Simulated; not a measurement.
**ClH3Si: molecular dynamics**

The plan is to follow the molecule's vibrations and see whether its bonds hold. The start is relaxed first. Runs: 250 steps of 0.5 fs at constant energy, with velocities drawn for 3000 K; 250 steps of 0.5 fs at constant energy, with velocities drawn for 400 K. SMILES of the start: [SiH3]Cl.

Method: RKS revPBE-D4/def2-SVP.

## (1) The starting structure

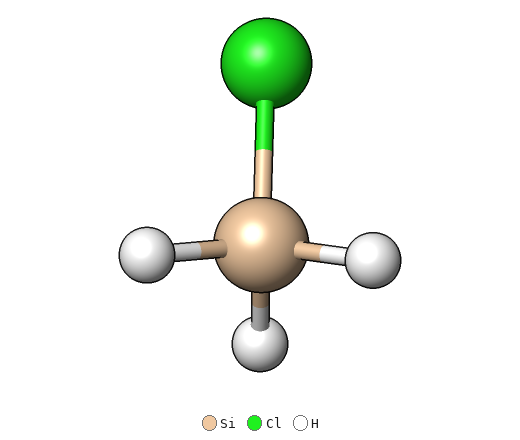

Start, viewed from a free direction; silicon light orange, chlorine green, hydrogen white.

Coordinates:

```xyz
5

Si    0.0000    0.0000    0.0000
Cl    0.0000    0.0000    2.1300
H     1.3768    0.0000   -0.4862
H    -0.6877    1.1914   -0.4862
H    -0.6877   -1.1914   -0.4862
```

## (2) Preparing the start

input.yaml

```yaml
crystal:
  periodic: [false, false, false]
  atoms:
    - { symbol: Si, position_ang: [0.0, 0.0, 0.0] }
    - { symbol: Cl, position_ang: [0.0, 0.0, 2.13] }
    - { symbol: H, position_ang: [1.3768, 0.0, -0.4862] }
    - { symbol: H, position_ang: [-0.6877, 1.1914, -0.4862] }
    - { symbol: H, position_ang: [-0.6877, -1.1914, -0.4862] }
basis:
  gaussian: { orbitals: def2-SVP }
hamiltonian:
  xc: revpbe
  dispersion: d4
relax:
  f_tol: 0.02
  max_steps: 40
```

On the command line:

```console
> dft run input.yaml --threads 1 --pin off --max-ram 2048MiB --backend cpu --events-out ev --progress --plain --runs-dir out
```

Output (excerpt; [...] marks lines left out):

```text
Warning: RAYON_NUM_THREADS=1 ignored (pool sized by the plan → 1); use --threads N
[...]
Functional definition: revPBE
[...]
565 factors; their error is unknown
[...]
mean field -20439.58537721 eV, -751.1409081640 hartree, gradient 9.3e-6 eV, S^2 0.000000; 0 other end points of the search recorded, 0 dependent functions left out
[...]
reference -20439.58540963 eV, -751.1409093552 hartree; 17, 17 occupied and 34, 34 virtual orbitals, 565 factors
relax step   1: F+E_penalty+E_count = -20439.80708871 eV  Δ(F+E_penalty+E_count) = +0.000e0 eV  max|allowed force component| = 1.231e0 eV/Å  Δτ_max = 0.0000 Å  (23 SCF iters, accepted)
[...]
relax step   3: F+E_penalty+E_count = -20439.87102125 eV  Δ(F+E_penalty+E_count) = -6.790e-3 eV  max|allowed force component| = 3.396e-2 eV/Å  Δτ_max = 0.0186 Å  (26 SCF iters, accepted)
[...]
relax step   4: F+E_penalty+E_count = -20439.87105628 eV  Δ(F+E_penalty+E_count) = -3.504e-5 eV  max|allowed force component| = 2.057e-3 eV/Å  Δτ_max = 0.0019 Å  (17 SCF iters, accepted)
565 factors; their error is unknown
mean field -20439.64859320 eV, -751.1432313086 hartree, gradient 5.1e-5 eV, S^2 0.000000; 1 other end points of the search recorded, 0 dependent functions left out
[...]
reference -20439.64862552 eV, -751.1432324964 hartree; 17, 17 occupied and 34, 34 virtual orbitals, 565 factors
Total energy: -20439.87108861 eV, -751.1514078640 hartree
Atom 0 at     0.000295    -0.000000     0.009586 Å, force     0.000008    -0.000000    -0.001442 eV/Å
Atom 1 at     0.000079     0.000000     2.095925 Å, force     0.000002     0.000000     0.002057 eV/Å
Atom 2 at     1.419706    -0.000000    -0.477890 Å, force    -0.001025     0.000000    -0.000201 eV/Å
Atom 3 at    -0.709340     1.229200    -0.478110 Å, force     0.000508    -0.000899    -0.000207 eV/Å
Atom 4 at    -0.709340    -1.229200    -0.478110 Å, force     0.000508     0.000899    -0.000207 eV/Å
Dipole moment:     0.000033    -0.000000    -0.268600 e Å
```

Run time: 4.6 s. Hardware: 1 thread of Arm Neoverse V1, shared host; peak memory 0.1 GiB.

Relaxation path:

```tsv
step	energy from step 1 (eV)	largest force component (eV/Å)
1	0.0000	1.2310
2	-0.0571	0.4736
3	-0.0639	0.0340
4	-0.0640	0.0021
```

Step 1 is the start.

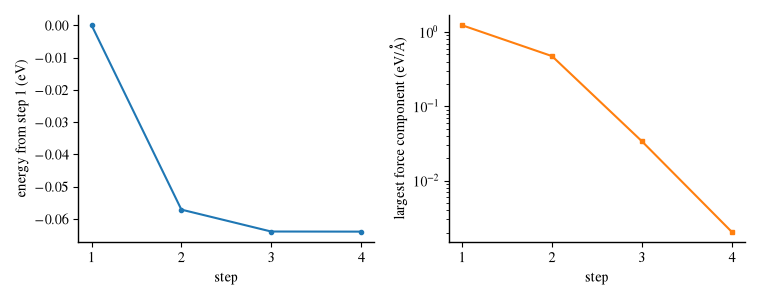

How energy and force went from step to step.

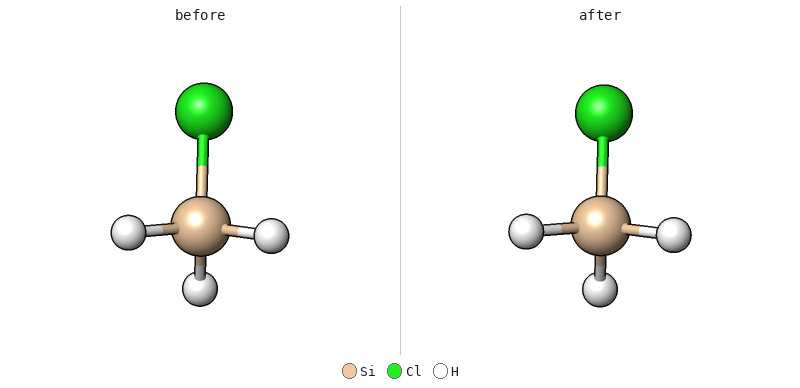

The structure before (left) and after (right), drawn at the same scale.

After: Bond lengths: Si1–Cl2 2.086 Å, Si1–H3 1.501 Å, Si1–H4 1.501 Å, Si1–H5 1.501 Å. Angles: Cl2–Si1–H3 109.0°, Cl2–Si1–H4 109.0°, Cl2–Si1–H5 109.0°, H3–Si1–H4 110.0°, H3–Si1–H5 110.0°, H4–Si1–H5 110.0°.

## (3) Run 1

250 steps of 0.5 fs at constant energy, with velocities drawn for 3000 K, from the relaxed start.

input.yaml

```yaml
crystal:
  periodic: [false, false, false]
  atoms:
    - { symbol: Si, position_ang: [0.000295, 0.0, 0.009586] }
    - { symbol: Cl, position_ang: [7.9e-05, 0.0, 2.095925] }
    - { symbol: H, position_ang: [1.419706, 0.0, -0.47789] }
    - { symbol: H, position_ang: [-0.70934, 1.2292, -0.47811] }
    - { symbol: H, position_ang: [-0.70934, -1.2292, -0.47811] }
basis:
  gaussian: { orbitals: def2-SVP }
hamiltonian:
  xc: revpbe
  dispersion: d4
md:
  timestep: 0.5
  n_steps: 250
  ensemble: nve
  temperature: 3000.0
  initial_velocities: maxwell_boltzmann
  seed: 932066
```

On the command line:

```console
> dft run input.yaml --threads 1 --pin off --max-ram 2048MiB --backend cpu --events-out ev --progress --plain --runs-dir out
```

Output (excerpt; [...] marks lines left out):

```text
Warning: RAYON_NUM_THREADS=1 ignored (pool sized by the plan → 1); use --threads N
[...]
[... 1 set-up line as earlier in the session ...]
[...]
565 factors; their error is unknown
[...]
mean field -20439.64859321 eV, -751.1432313089 hartree, gradient 9.1e-6 eV, S^2 0.000000; 0 other end points of the search recorded, 0 dependent functions left out
[...]
reference -20439.64862553 eV, -751.1432324968 hartree; 17, 17 occupied and 34, 34 virtual orbitals, 565 factors
md step     0: t =     0.00 fs  T =  3000.0 K  F+E_penalty+E_count = -20439.87105628 eV  E_kin = 1.163340 eV  conserved = -20438.70771629 eV  (23 SCF iters)
[...]
md step    18: t =     9.00 fs  T =   633.2 K  F+E_penalty+E_count = -20438.94912975 eV  E_kin = 0.245559 eV  conserved = -20438.70357076 eV  (24 SCF iters, 3 dispersion substeps)
[...]
md step    36: t =    18.00 fs  T =  1986.5 K  F+E_penalty+E_count = -20439.47594751 eV  E_kin = 0.770337 eV  conserved = -20438.70561070 eV  (25 SCF iters, 3 dispersion substeps)
[...]
md step    54: t =    27.00 fs  T =   718.8 K  F+E_penalty+E_count = -20438.98190577 eV  E_kin = 0.278728 eV  conserved = -20438.70317777 eV  (27 SCF iters, 3 dispersion substeps)
[...]
md step    71: t =    35.50 fs  T =  1765.8 K  F+E_penalty+E_count = -20439.38796907 eV  E_kin = 0.684727 eV  conserved = -20438.70324214 eV  (24 SCF iters, 3 dispersion substeps)
md step    72: t =    36.00 fs  T =  1803.6 K  F+E_penalty+E_count = -20439.40270193 eV  E_kin = 0.699399 eV  conserved = -20438.70330325 eV  (24 SCF iters, 3 dispersion substeps)
```

## (4) The log goes on: dynamics from the start

The log, continued (excerpt; [...] marks lines left out):

```text
md step    73: t =    36.50 fs  T =  1899.3 K  F+E_penalty+E_count = -20439.44043159 eV  E_kin = 0.736508 eV  conserved = -20438.70392381 eV  (25 SCF iters, 3 dispersion substeps)
[...]
md step    95: t =    47.50 fs  T =  1042.7 K  F+E_penalty+E_count = -20439.10932381 eV  E_kin = 0.404342 eV  conserved = -20438.70498230 eV  (27 SCF iters, 3 dispersion substeps)
[...]
md step   117: t =    58.50 fs  T =  1477.3 K  F+E_penalty+E_count = -20439.27650474 eV  E_kin = 0.572865 eV  conserved = -20438.70363992 eV  (27 SCF iters, 3 dispersion substeps)
[...]
md step   139: t =    69.50 fs  T =   989.2 K  F+E_penalty+E_count = -20439.08679785 eV  E_kin = 0.383605 eV  conserved = -20438.70319318 eV  (25 SCF iters, 3 dispersion substeps)
[...]
md step   161: t =    80.50 fs  T =  1484.7 K  F+E_penalty+E_count = -20439.28057588 eV  E_kin = 0.575730 eV  conserved = -20438.70484570 eV  (26 SCF iters, 3 dispersion substeps)
md step   162: t =    81.00 fs  T =  1447.8 K  F+E_penalty+E_count = -20439.26590814 eV  E_kin = 0.561419 eV  conserved = -20438.70448944 eV  (26 SCF iters, 3 dispersion substeps)
```

## (5) More of the same log: dynamics from the start

Output, continued (excerpt; [...] marks lines left out):

```text
md step   163: t =    81.50 fs  T =  1424.1 K  F+E_penalty+E_count = -20439.25640687 eV  E_kin = 0.552254 eV  conserved = -20438.70415293 eV  (23 SCF iters, 3 dispersion substeps)
[...]
md step   182: t =    91.00 fs  T =  1753.4 K  F+E_penalty+E_count = -20439.38500746 eV  E_kin = 0.679933 eV  conserved = -20438.70507457 eV  (27 SCF iters, 3 dispersion substeps)
[...]
md step   201: t =   100.50 fs  T =  1730.7 K  F+E_penalty+E_count = -20439.37848600 eV  E_kin = 0.671144 eV  conserved = -20438.70734212 eV  (26 SCF iters, 3 dispersion substeps)
[...]
md step   220: t =   110.00 fs  T =  1777.4 K  F+E_penalty+E_count = -20439.39364450 eV  E_kin = 0.689223 eV  conserved = -20438.70442189 eV  (26 SCF iters, 3 dispersion substeps)
[...]
md step   249: t =   124.50 fs  T =  1156.0 K  F+E_penalty+E_count = -20439.15324329 eV  E_kin = 0.448255 eV  conserved = -20438.70498866 eV  (25 SCF iters, 3 dispersion substeps)
[...]
md step   250: t =   125.00 fs  T =  1153.9 K  F+E_penalty+E_count = -20439.15225304 eV  E_kin = 0.447468 eV  conserved = -20438.70478506 eV  (23 SCF iters, 3 dispersion substeps)
Total energy: -20439.15228529 eV, -751.1249923294 hartree
Atom 0 at    -0.047704     0.007259     0.016863 Å, force     3.279108    -0.668698    -0.905405 eV/Å
Atom 1 at     0.014730    -0.007023     2.095870 Å, force    -0.585122     0.229866     0.045196 eV/Å
Atom 2 at     1.559402     0.170605    -0.311996 Å, force    -1.340854    -0.749618     0.300227 eV/Å
Atom 3 at    -0.216375     1.247419    -0.799222 Å, force    -1.275591     0.217352     0.284944 eV/Å
Atom 4 at    -0.519881    -1.373288    -0.523728 Å, force    -0.077541     0.971098     0.275038 eV/Å
Dipole moment:    -0.206145     0.002227    -0.200958 e Å
```

Run time: 3.7 min. Hardware: 1 thread of Arm Neoverse V1, shared host; peak memory 0.092 GiB.

## (6) The trajectory

One step in 10; energies are changes from step 0:

```tsv
time (fs)	T (K)	potential energy change (meV/atom)	total energy change (meV/atom)
0.0	3000	0.0	0.00
5.0	1555	112.5	0.43
10.0	351	206.4	0.94
15.0	1807	93.0	0.46
20.0	1538	114.3	0.95
25.0	1255	136.1	0.71
30.0	1216	139.1	0.71
35.0	1789	94.7	0.80
40.0	1818	92.2	0.46
45.0	484	196.0	0.83
50.0	1368	127.2	0.65
55.0	2773	17.8	0.17
60.0	1085	149.4	0.84
65.0	1103	147.6	0.50
70.0	1234	137.6	0.69
75.0	1620	107.8	0.76
80.0	1519	115.4	0.53
85.0	1419	122.8	0.26
90.0	1770	95.8	0.34
95.0	1434	122.0	0.57
100.0	1668	103.6	0.26
105.0	1107	147.4	0.58
110.0	1777	95.5	0.66
115.0	1965	80.9	0.66
120.0	435	200.2	1.24
125.0	1154	143.8	0.59
```

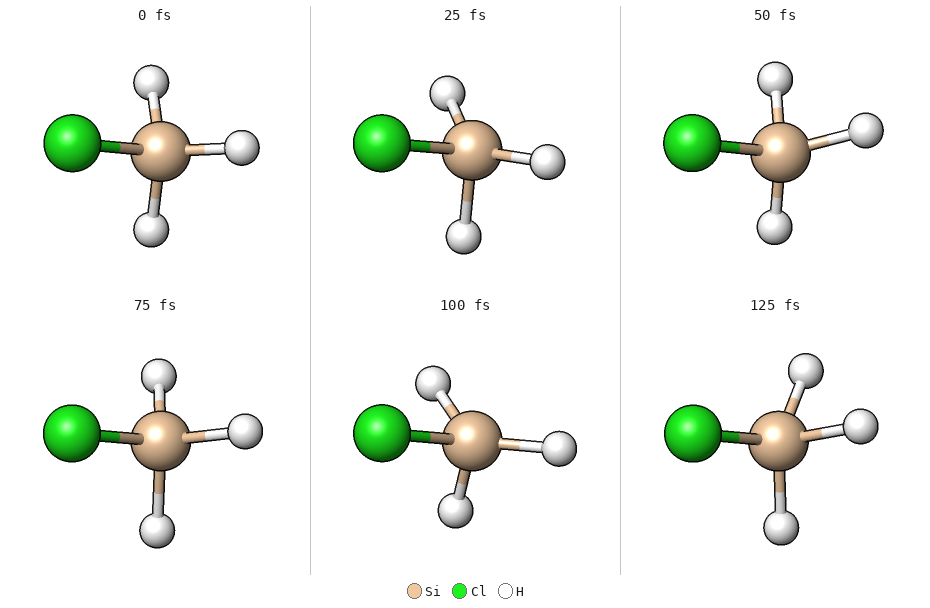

Six frames of the run, seen from a free direction. Sticks join atoms within a bonding distance in each frame.

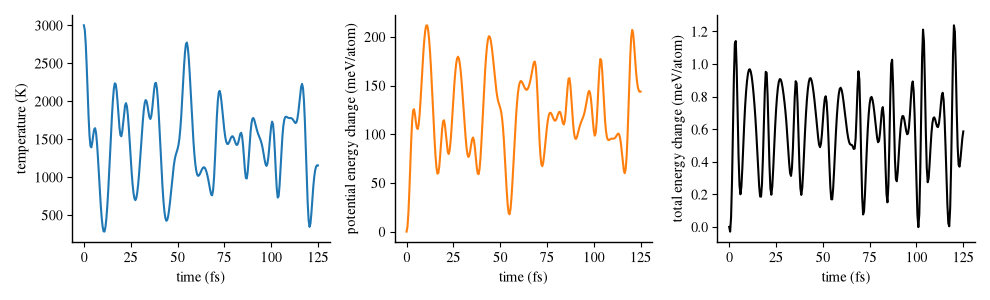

Time series of the run, each on its own scale.

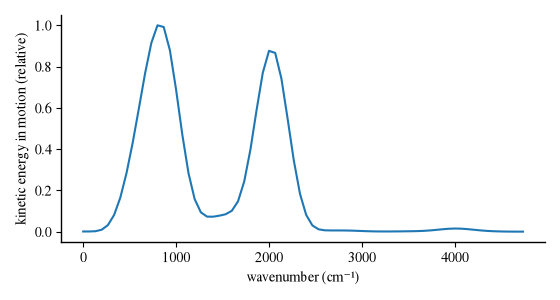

Power spectrum of the mass-weighted velocities; a run of 125 fs resolves no finer than about 530 cm⁻¹.

Maxima of the velocity power spectrum (cm⁻¹, relative height; resolution about 530 cm⁻¹): 800 (100), 2000 (88).

[end of part 1 of 2]
